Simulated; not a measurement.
## Simulated STM of 1T-CoClI, 2 layers, AA

Aim: Tersoff-Hamann images and vacuum spectra of 1T-CoClI, 2 layers, AA.

Method: plane-wave DFT, r2SCAN-D4, built-in PAW, in the first sound run; inputs show where later runs differ.

## Step 1: Starting point

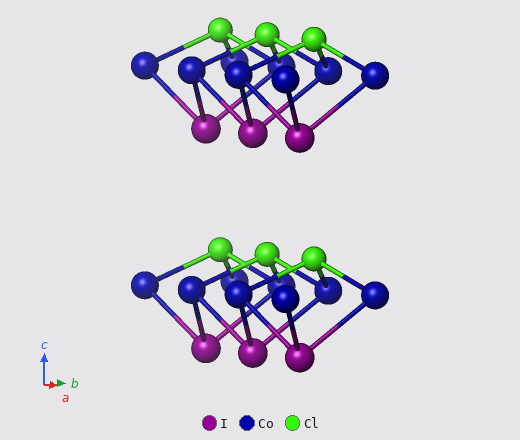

The starting structure, seen from the side, with the c axis up (iodine purple, cobalt blue, chlorine green). 3×1×1 cells are drawn. Some periodic images of atoms are drawn too.

The cell holds 6 atoms: 2 I, 2 Co and 2 Cl. Its edges and angles: a = 3.585 Å, b = 3.585 Å, c = 47.359 Å, α = 90.0°, β = 90.0°, γ = 120.0°. Vacuum lies along c.

## Step 2: Relaxing the slab

The starting cell is a guess, so the in-plane lattice and the atoms are relaxed first, with the slab cut off from its images along the normal.

Input file input.yaml:

```yaml
crystal:
  lattice:
    - [3.585201, 0.0, 0.0]
    - [-1.7926005, 3.1048751437, 0.0]
    - [0.0, 0.0, 47.3586452893]
  atoms:
    - { symbol: I, position: [0.6666666667, 0.3333333333, 0.4138631897] }
    - { symbol: Co, position: [0.0, 0.0, 0.4473290003], spin: 3.0 }
    - { symbol: Cl, position: [0.3333333333, 0.6666666667, 0.4662152498] }
    - { symbol: I, position: [0.6666666667, 0.3333333333, 0.5337847502] }
    - { symbol: Co, position: [0.0, 0.0, 0.5672505607], spin: 3.0 }
    - { symbol: Cl, position: [0.3333333333, 0.6666666667, 0.5861368103] }
  periodic: [true, true, false]
magnetization:
  spin_polarized: true
kpoints:
  mp_grid: { grid: [9, 9, 1] }
hamiltonian:
  xc: r2scan
  dispersion: d4
scf:
  occupations: { method: fermi_dirac, width: 0.05 }
  convergence: { dr2_threshold: 1.0e-09 }
relax:
  f_tol: 0.015
  max_steps: 90
  cell: {}
output:
  write_potential: true
  write_density: true
  volumetric_format: npy
```

On the command line:

```
> dft run input.yaml --threads 4 --pin off --max-ram 12288MiB --backend cpu --events-out ev --progress --plain --runs-dir out
```

Numbers of over 12 decimals in the logs are rounded to 6 here.

What it wrote:

```text
Warning: relax.cell: scf.convergence.dr2_threshold = 1e-9 eV is looser than the 1.81963532748e-10 eV advised for a relaxation that steers and ends on the stress (1e-10 eV for each atom of the cell: 6, times the square of relax.cell.stress_2d_tol = 0.05 N/m over 18.2 Å (the atoms' height at the walk's start and 5 Å past either face), 2.754e-2 GPa, over a crystal's default 0.05). What an SCF threshold leaves in a stress goes as its square root, and in the free energy as the threshold itself, and one threshold admits the most on a small cell: [figures from the program's tests cut] Set scf.convergence.dr2_threshold to 1.81963532748e-10 eV or tighter. [rest of the remark cut]
Engine: dft, aarch64-unknown-linux-gnu
Pseudopotentials: kind: paw
Pseudopotential: I, paw, valence charge 17, recommended cutoff 500 eV (meta_gga), I.paw
Pseudopotential: Co, paw, valence charge 17, recommended cutoff 500 eV (meta_gga), Co.paw
Pseudopotential: Cl, paw, valence charge 7, recommended cutoff 500 eV (meta_gga), Cl.paw
Functional definition: r2SCAN
  parameter k0 = 0.174
  parameter k1 = 0.065
  parameter a1 = 4.9479
  exchange = r2scan_x(k0 = k0, k1 = k1, a1 = a1)
  correlation = r2scan_c
Crystal: 6 atoms, lattice volume = 527.178 Å³
Basis set: ecut = 500 eV, 13565 PW (Γ), exchange–correlation on 108×108×1440 points (64 copies of the dense FFT grid, shifted against one another)
Bands: 53, of which v1, the nominal top of the filled ones, is band 41 counted from 1 (40 counted from 0)
Symmetry: 6 space group operations
Space group: P3m1 (ITA 156), of the structure as read, at distance tolerance 8.1e-5 Å
Magnetic group: BNS 156.49 (UNI 1279), of the structure as read, at distance tolerance 8.1e-5 Å
k-points: 12 of 81 (time reversal used)
Non-local potential: I, projectors of the file, l = 0: 2, l = 1: 2, l = 2: 2, l = 3: 2
Non-local potential: Co, projectors of the file, l = 0: 3, l = 1: 2, l = 2: 3, l = 3: 1
Non-local potential: Cl, projectors of the file, l = 0: 2, l = 1: 2, l = 2: 2
PAW form: soft (Blöchl's): semilocal exchange-correlation on the pseudo side does not see the compensation charge
PAW frozen core: I, regenerated for the run's functional (the file was generated under x = pbe(κ = 0.804, μ = 0.219515), c = pbe(β = 0.066725))
PAW frozen core: Co, regenerated for the run's functional (the file was generated under x = pbe(κ = 0.804, μ = 0.219515), c = pbe(β = 0.066725))
PAW frozen core: Cl, regenerated for the run's functional (the file was generated under x = pbe(κ = 0.804, μ = 0.219515), c = pbe(β = 0.066725))
PAW one-centre angular grid: I, 590 points (default); XC on 160 Gauss nodes
PAW one-centre angular grid: Co, 590 points (default); XC on 160 Gauss nodes
PAW one-centre angular grid: Cl, 302 points (default); XC on 160 Gauss nodes
Initial density: superposition of atomic densities (neutral atoms: chi_scale 0, normalization atom)
Starting moments: Σ|m| = 6 μB on 2 of 6 sites
Initial wavefunctions: pseudopotential atomic-orbital guess
Functional: x = r2scan, c = r2scan; τ floored in thin density (d = 2e-4 eV/Å³)
iter 1 solved again at ethr=9.30e-4 eV; its pass at ethr=3.10e-3 eV (dr2=7.63e-1 eV) is discarded
SCF iter   1: F=—  HF=-27484.971394 eV  |F-HF|=—  |Δ(HF+E_count)|=         —  Δρ=1.18e-2 (↑7.42e-3 ↓1.18e-2)  dr2=7.58e-1  dr2_τ=3.96e-2  dr2_m=2.20e-1  M=5.983 μB ∫|m|=6.035 μB  β_m=1.00  ethr=9.30e-4  ⟨swp⟩=4.6  Hψ=12569  notcnv=0
Mixer restart at iter 1: flushing history
preconditioner: auto → LDOS  [metal: Δε(μ)=0.047 eV  Ē_g=11.188 eV  σ=0.050 eV  W_gap=0.23  n_scr=30 (ndim 8)  ℏωp=11.0 eV  f_vac=0.749  D(μ)=7.24/eV (n_scr^D=22)]
spin=Collinear: LDOS preconditioning applied to the charge; magnetization (m = ρ↑ − ρ↓) channel mixes plain (no charge-response kernel on spin).
SCF iter   2: F=—  HF=-27486.235340 eV  |F-HF|=—  |Δ(HF+E_count)|=    1.26e0  Δρ=6.37e-3 (↑4.71e-3 ↓6.37e-3)  dr2=2.86e-1  dr2_τ=6.02e-3  dr2_m=1.36e-2  M=5.979 μB ∫|m|=6.107 μB  β_m=1.00  ethr=9.25e-4  ⟨swp⟩=3.8  Hψ=3329  notcnv=0  defer=107  κ⁻¹=1.0e0(r=1)
SCF iter   3: F=—  HF=-27488.723519 eV  |F-HF|=—  |Δ(HF+E_count)|=         —  Δρ=1.58e-2 (↑4.98e-3 ↓1.58e-2)  dr2=7.78e-1  dr2_τ=1.21e-2  dr2_m=2.20e-1  M=5.998 μB ∫|m|=6.163 μB  β_m=1.00  ethr=3.49e-4  ⟨swp⟩=4.4  Hψ=2891  notcnv=0  defer=141  κ⁻¹=1.0e0(r=1)
SCF iter   4: F=—  HF=-27488.423699 eV  |F-HF|=—  |Δ(HF+E_count)|=   3.00e-1  Δρ=1.47e-2 (↑1.94e-3 ↓1.47e-2)  dr2=1.05e0  dr2_τ=8.44e-3  dr2_m=2.57e-1  M=5.637 μB ∫|m|=5.777 μB  β_m=1.00  ethr=6.10e-5  ⟨swp⟩=4.5  Hψ=3523  notcnv=0  defer=138  κ⁻¹=1.0e0(r=1)
SCF iter   5: F=—  HF=-27488.379150 eV  |F-HF|=—  |Δ(HF+E_count)|=   4.45e-2  Δρ=3.01e-3 (↑3.01e-3 ↓2.52e-3)  dr2=2.01e-1  dr2_τ=4.30e-3  dr2_m=1.41e-3  M=5.709 μB ∫|m|=5.867 μB  β_m=1.00  ethr=6.10e-5  ⟨swp⟩=4.1  Hψ=3210  notcnv=0  defer=138  κ⁻¹=5.1e-1(r=2)
SCF iter   6: F=—  HF=-27488.378573 eV  |F-HF|=—  |Δ(HF+E_count)|=         —  Δρ=1.24e-3 (↑1.24e-3 ↓7.17e-4)  dr2=3.15e-2  dr2_τ=2.46e-4  dr2_m=6.22e-4  M=5.762 μB ∫|m|=5.910 μB  β_m=1.00  ethr=6.10e-5  ⟨swp⟩=3.0  Hψ=2356  notcnv=0  defer=142  κ⁻¹=5.1e-1(r=2)
SCF iter   7: F=—  HF=-27488.391450 eV  |F-HF|=—  |Δ(HF+E_count)|=   1.29e-2  Δρ=5.77e-4 (↑5.77e-4 ↓5.64e-4)  dr2=7.33e-3  dr2_τ=8.91e-5  dr2_m=5.67e-5  M=5.786 μB ∫|m|=5.930 μB  β_m=1.00  ethr=3.84e-5  ⟨swp⟩=2.0  Hψ=2115  notcnv=0  defer=142  κ⁻¹=1.1e-2(r=3)
SCF iter   8: F=—  HF=-27488.399323 eV  |F-HF|=—  |Δ(HF+E_count)|=   7.87e-3  Δρ=3.42e-4 (↑2.97e-4 ↓3.42e-4)  dr2=9.01e-4  dr2_τ=3.73e-5  dr2_m=2.46e-5  M=5.802 μB ∫|m|=5.941 μB  β_m=1.00  ethr=8.94e-6  ⟨swp⟩=3.0  Hψ=2605  notcnv=0  defer=142  κ⁻¹=1.0e-3(r=4)
SCF iter   9: F=—  HF=-27488.401610 eV  |F-HF|=—  |Δ(HF+E_count)|=   2.29e-3  Δρ=1.95e-4 (↑1.83e-4 ↓1.95e-4)  dr2=2.90e-4  dr2_τ=8.26e-6  dr2_m=9.20e-6  M=5.807 μB ∫|m|=5.945 μB  β_m=1.00  ethr=1.10e-6  ⟨swp⟩=2.8  Hψ=2453  notcnv=0  defer=142  κ⁻¹=1.2e-4(r=5)
SCF iter  10: F=—  HF=-27488.402696 eV  |F-HF|=—  |Δ(HF+E_count)|=   1.09e-3  Δρ=7.94e-5 (↑7.01e-5 ↓7.94e-5)  dr2=6.56e-5  dr2_τ=1.46e-6  dr2_m=1.07e-6  M=5.812 μB ∫|m|=5.949 μB  β_m=1.00  ethr=3.53e-7  ⟨swp⟩=3.0  Hψ=2510  notcnv=0  defer=142  κ⁻¹=3.8e-5(r=6)
SCF iter  11: F=—  HF=-27488.402895 eV  |F-HF|=—  |Δ(HF+E_count)|=   1.99e-4  Δρ=3.64e-5 (↑2.41e-5 ↓3.64e-5)  dr2=2.01e-5  dr2_τ=2.02e-7  dr2_m=8.87e-7  M=5.814 μB ∫|m|=5.951 μB  β_m=1.00  ethr=8.00e-8  ⟨swp⟩=3.1  Hψ=2612  notcnv=0  defer=142  κ⁻¹=3.7e-6(r=7)
[...]
SCF iter  17: F=—  HF=-27490.096209 eV  |F-HF|=—  |Δ(HF+E_count)|=   5.20e-8  Δρ=1.84e-6 (↑1.84e-6 ↓7.75e-7)  dr2=9.36e-9  dr2_τ=2.49e-10  dr2_m=5.40e-9  M=-0.000 μB ∫|m|=6.105 μB  β_m=0.30  ethr=1.87e-11  ⟨swp⟩=3.0  Hψ=2563  notcnv=0  defer=119  κ⁻¹=1.8e-7(r=8)
SCF iter  18: F=—  HF=-27490.096209 eV  |F-HF|=—  |Δ(HF+E_count)|=   2.69e-8  Δρ=3.99e-7 (↑3.99e-7 ↓3.28e-7)  dr2=8.09e-10  dr2_τ=1.52e-11  dr2_m=5.39e-10  M=-0.000 μB ∫|m|=6.105 μB  β_m=0.30  ethr=1.14e-11  ⟨swp⟩=3.0  Hψ=2543  notcnv=0  defer=119  κ⁻¹=3.0e-6(r=8)
iter 19 met the thresholds in force, and the SCF goes on: an eigenvalue changes by 4.34 meV, over its tolerance of 1.14 meV (output.eigenvalues, Limitations)
SCF iter  19: F=-27490.096209 eV  HF=-27490.096209 eV  |F-HF|=8.00e-10  |Δ(HF+E_count)|=   1.49e-9  Δρ=3.27e-7 (↑3.27e-7 ↓2.51e-7)  dr2=4.21e-10  dr2_τ=1.34e-11  dr2_m=3.49e-10  M=-0.000 μB ∫|m|=6.105 μB  β_m=0.39  ethr=1.00e-12  ⟨swp⟩=26.1  Hψ=11380  notcnv=0  κ⁻¹=1.2e-6(r=8)
iter 20 met the thresholds in force, and the SCF goes on: an eigenvalue changes by 3.31 meV, over its tolerance of 1.09 meV (output.eigenvalues, Limitations)
SCF iter  20: F=-27490.096209 eV  HF=-27490.096209 eV  |F-HF|=4.87e-10  |Δ(HF+E_count)|=  9.02e-10  Δρ=1.76e-7 (↑1.76e-7 ↓9.42e-8)  dr2=2.26e-10  dr2_τ=2.22e-12  dr2_m=5.70e-11  M=-0.000 μB ∫|m|=6.105 μB  β_m=1.00  ethr=1.00e-12  ⟨swp⟩=9.2  Hψ=7957  notcnv=0
Mixer restart at iter 20: flushing history
SCF iter  21: F=-27490.096209 eV  HF=-27490.096209 eV  |F-HF|=4.69e-10  |Δ(HF+E_count)|=  3.42e-10  Δρ=5.31e-8 (↑5.31e-8 ↓3.84e-8)  dr2=9.76e-12  dr2_τ=1.39e-13  dr2_m=1.02e-11  M=-0.000 μB ∫|m|=6.105 μB  ethr=1.00e-12  ⟨swp⟩=10.3  Hψ=7772  notcnv=0
the search or the solves at the SCF's close seem to have found levels that the self-consistency loop had missed (the run counts 1). By its estimate they hold under 1e-12 electrons; where the run keeps them, the occupations were computed again with them
WARN: the starting moments were not kept: 1 of 2 ended reversed and 1 kept their direction, counting a site from 0.1 μB. The largest reversed, site 4 (counted from 0, in the order of the report's site_moments_mub), started with +3.0 μB and closes at -2.5e0 μB in its sphere. The net magnetisation is 4.1e-7 μB in size, at most 0.1 of the 6 μB that the starting moments add up to as vectors. The SCF closed on another mag [...]
SCF 9 converged in 21 iterations: F = -27490.096209 eV  dr2 = 9.76e-12
  greatest PAW one-centre occupation: 1.007 electrons in one spin orbital (limit 2), on the Co atom at site 1 (counted from 0), in its partial waves of l = 1
relax step   9: F+E_penalty+E_count = -27490.09620924 eV  Δ(F+E_penalty+E_count) = -1.114e-2 eV  max|allowed force component| = 1.032e-2 eV/Å  Δτ_max = 0.0000 Å  P = +0.017 N/m  Ω = 595.516 Å³  fix = [c, alpha, beta]  reactions: c +0.000 N/m  stress off target by 1.69e-2 N/m on what of the cell is left free  SCF on the basis re-selected at this cell (its energy is not comparable with the rows above)  (21 SCF iters)
basis re-selected at this cell: Δ(F+E_penalty+E_count) = -1.114e-2 eV, ΔP = +0.022 N/m vs the last step. This SCF's site moments differ from that step's: atom 1 holds +2.542 μB against -2.543 μB, the step's +2.543 μB with every moment reversed (atoms counted from 0, in the order in which the result lists its site moments). The energy, moments, forces and stress of the walk's end are this SCF's, and so is, where the r [...]
WARN: The output density's exchange-correlation potential varies sharply where the density is thin. Do not read a vacuum level from v_tot or v_xc, or from such a field of the output density. On a cell that repeats whose density bears no net charge and no dipole along the vacuum's axis use v_es (v_loc + v_h of the components); under efield.dipole_correction with no amplitude use v_es + v_field, which holds any externa [...]
SCF converged after 21 iterations
Stability not checked: this state was not tested for a lower state beside it, because the mixer in use, unlike msr1, does not test its closes by its own steps (another_mixer; see scf.mixing.algorithm and scf.lower_state_search)
an eigenvalue changed by more than its tolerance at an iteration that met the thresholds in force, so the SCF went on 2 times, its first undamped step at iteration 20: the last check found none over its tolerance
Magnetization: -0.0000 μB (41.0000 up, 41.0000 down)
Absolute magnetization: 6.1016 μB (∫|ρ↑−ρ↓|, with the PAW one-centre terms)
Spin contamination: 3.0115 ħ² per cell (⟨S²⟩ above its minimum at these occupations)
Per-site moments (μB) at R_I (Å): [(0.169503, 1.137366), (2.541516, 1.029970), (0.120928, 1.029970), (-0.166804, 1.137148), (-2.544373, 1.031030), (-0.122212, 1.031030)]
Free energy (F): -27490.096209 eV
Harris-Foulkes:  -27490.096209 eV  (|F-HF|=4.69e-10)
Internal energy: -27490.095561 eV  (E = F + TS)
E sigma→0 (E₀):  -27490.095885 eV
Entropy (-TS):   -0.000648 eV (-0.108 meV/atom)
Fermi energy:    -5.489015 eV
--- Per-component energies (eV) ---
  E_band       = -2743.653434
  E_kinetic    = 1584.685490
  E_local      = -401301.190194  (includes V_loc(G=0)·N_el)
  E_nonlocal   = 813.444867
  E_hartree    = 199484.366765
  E_xc         = -756.032646
  E_vxc        = -993.504721  (∫ρ·V_xc dr)
  E_paw        = -14068.971944  (= ΣΔE_a)
  E_vpaw       = -1874.042125  (= ΣTr[D̂ρ^β])
  E_aug_tail   = 0.000079  (compensation charges beyond the density's cutoff)
  E_vtau       = 58.219993  (kinetic-family band-sum trace: ∫τ·v_τ [+ j·A + Jᵃ·Aᵃ] dr)
  E_ewald      = 186754.834235
  E_disp       = -0.515092  (pairwise vdW)
  E_core_change = -0.717120  (= ΣΔE_core)
  E_smearing   = -0.000648  (= −TS)
  E_closure    = 0.000000  (closes the sum)
  Σ components = -27490.096209   (vs F -27490.096209, Δ=0.00e0)
--- Forces (eV/Å), atoms counted from 1 ---
  atom   1  I     -0.00000000    -0.00000000     0.00012198
  atom   2  Co    -0.00000000    -0.00000000    -0.00134499
  atom   3  Cl     0.00000000     0.00000000     0.01031635
  atom   4  I     -0.00000000    -0.00000000    -0.00768354
  atom   5  Co    -0.00000000    -0.00000000    -0.00159966
  atom   6  Cl     0.00000000     0.00000000     0.00018043
  max |Σ_I F_I| component: 9.43e-6 eV/Å
--- 2D stress c σ (N/m, compression-positive) ---
        0.016856       0.000000      -0.000000
        0.000000       0.016856      -0.000000
       -0.000000      -0.000000       0.000000
  P = ½ c Tr σ = 0.0169 N/m
--- Band table (eV; the first three rows and the last of 24) ---
  k-point 0 ↑: bands = [... 37 lower, -6.3482, -6.3482, -6.0539, -6.0539, -4.7241, -3.4650, -3.4650, -2.2914, ... 8 higher]
  k-point 1 ↑: bands = [... 37 lower, -6.6808, -6.6376, -6.3119, -6.1631, -4.6488, -3.7308, -3.5421, -1.9030, ... 8 higher]
  k-point 2 ↑: bands = [... 37 lower, -7.3229, -6.8392, -6.3788, -6.2657, -4.6203, -3.9682, -3.6856, -1.3177, ... 8 higher]
  k-point 11 ↓: bands = [... 37 lower, -7.3195, -7.0108, -6.8347, -6.5531, -5.2214, -4.5604, -4.1144, -1.0906, ... 8 higher]
  the weakly bound empty levels are not read free of the cell's end (no_gap_told)
--- Relaxed structure (8 steps of the walk, 8 accepted, 1 SCFs on fresh bases) ---
  F+E_penalty+E_count = -27490.09620924 eV   max|allowed force component| = 1.032e-2 eV/Å   (the final SCF, on the basis selected at the relaxed cell)
  cell:  # Å, volume = 595.5156 Å³
    - [3.810497, 0, 0]
    - [-1.905248, 3.299987, 0]
    - [0, 0, 47.3586452893]
  atoms:
    - { symbol: I, position: [0.666667, 0.333333, 0.404941] }
    - { symbol: Co, position: [0, 0, 0.440036] }
    - { symbol: Cl, position: [0.333333, 0.666667, 0.464971] }
    - { symbol: I, position: [0.666667, 0.333333, 0.536476] }
    - { symbol: Co, position: [0, 0, 0.571553] }
    - { symbol: Cl, position: [0.333333, 0.666667, 0.596603] }
```

The job ended after 13 min (4 threads of Arm Neoverse V1, shared host; peak memory 2.9 GiB; 48 min of CPU time).

The steps of the relaxation:

```
step  energy less that of the first step (eV)  largest force component (eV/Å)  volume (Å³)
   1                                   0.0000                          2.7562       527.18
   2                                  -1.1378                          1.0936       540.91
   3                                  -1.5436                          0.7419       571.09
   4                                  -1.6511                          0.3940       600.97
   5                                  -1.6729                          0.2214       592.66
   6                                  -1.6814                          0.0702       593.93
   7                                  -1.6814                          0.0578       596.60
   8                                  -1.6821                          0.0028       595.52
  9*                                  -1.6933                          0.0103       595.52
```

Relaxation steps marked * repeat the geometry before them on a plane-wave basis chosen anew for their cell, so energy and pressure can jump there.

Forces are held to the 6 operations that the run works with; a distortion that breaks them can't arise in this run.

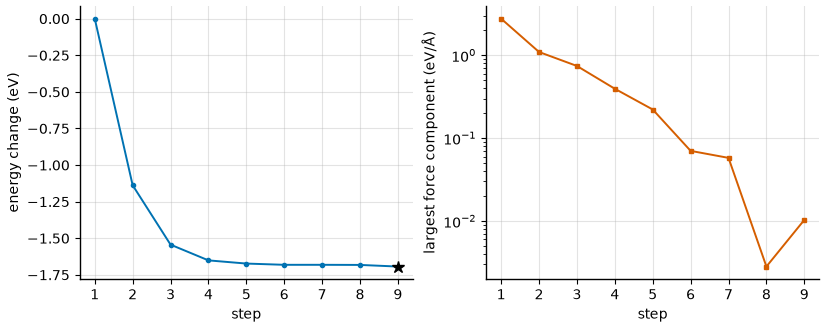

Energy and largest force along the relaxation. Stars mark steps on a basis chosen anew.

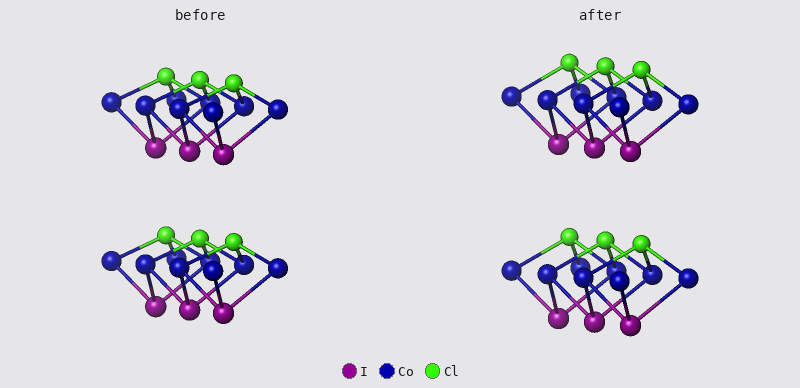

The structure before and after the relaxation, drawn at the same scale.

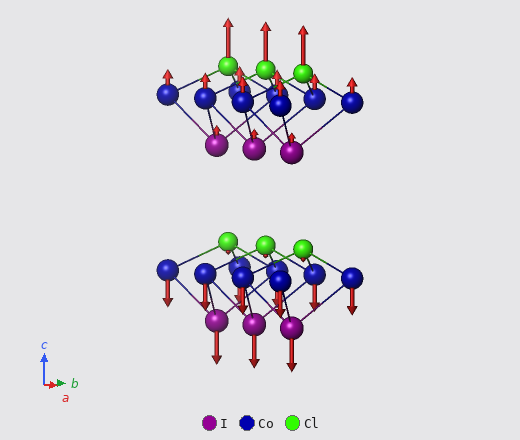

Displacements in the relaxation, exaggerated, measured against the changing cell; the longest in the cell stands for 0.50 Å. 3×1×1 cells are drawn. Some periodic images of atoms are drawn too.

```
cell as run  before  after  change
      a (Å)   3.585  3.810  +6.3 %
      b (Å)   3.585  3.810  +6.3 %
```

The atoms that moved most (Å, along periodic axes as changes of fractional coordinates times the final cell, across vacuum about the mean position):

```
atom     dx     dy      dz  length
 Cl6  0.000  0.000   0.496   0.496
  I1  0.000  0.000  -0.423   0.423
 Co2  0.000  0.000  -0.345   0.345
 Co5  0.000  0.000   0.204   0.204
  I4  0.000  0.000   0.127   0.127
 Cl3  0.000  0.000  -0.059   0.059
```

Final coordinates:

```cif
data_structure
_symmetry_space_group_name_H-M 'P 1'
_symmetry_Int_Tables_number 1
_cell_length_a 3.8105
_cell_length_b 3.8105
_cell_length_c 47.3586
_cell_angle_alpha 90.000
_cell_angle_beta 90.000
_cell_angle_gamma 120.000
_cell_volume 595.52
loop_
_atom_site_label
_atom_site_type_symbol
_atom_site_fract_x
_atom_site_fract_y
_atom_site_fract_z
_atom_site_occupancy
I1 I 0.66667 0.33333 0.40494 1
Co2 Co 0.00000 0.00000 0.44004 1
Cl3 Cl 0.33333 0.66667 0.46497 1
I4 I 0.66667 0.33333 0.53648 1
Co5 Co 0.00000 0.00000 0.57155 1
Cl6 Cl 0.33333 0.66667 0.59660 1
```

This step gave:

* energy at zero smearing: -27490.0959 eV
* site moments: 0.1695, 2.542, 0.1209, -0.1668, -2.544, -0.1222 μB

Site moment by atom:

```
atom  site moment (μB)
  I1              0.17
 Co2              2.54
 Cl3              0.12
  I4             -0.17
 Co5             -2.54
 Cl6             -0.12
```

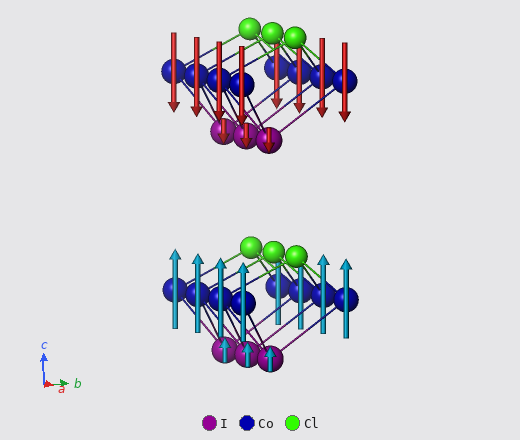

Site moment as arrows, the longest 2.54 μB. Up and down stand for the sign. Arrows give size and sign along the axis of quantisation, drawn up and down the page. Each arrow also spans its atom, so small moments look longer than they are. The two directions have two colours. 3×1×1 cells are drawn. Some periodic images of atoms are drawn too.

The lattice constant a goes from 3.585 to 3.810 Å.

(Continued in part 2 of 4.)

[Logs are printed without paths, hosts, clocks, repeated set-up lines and the standing remarks that a program may print on its own settings, such as how far it seeks lower states.]

[Hosts, paths, dates, database ids (printed as entryN), source tags and the programs' standing remarks are cut or masked in the printed files.]
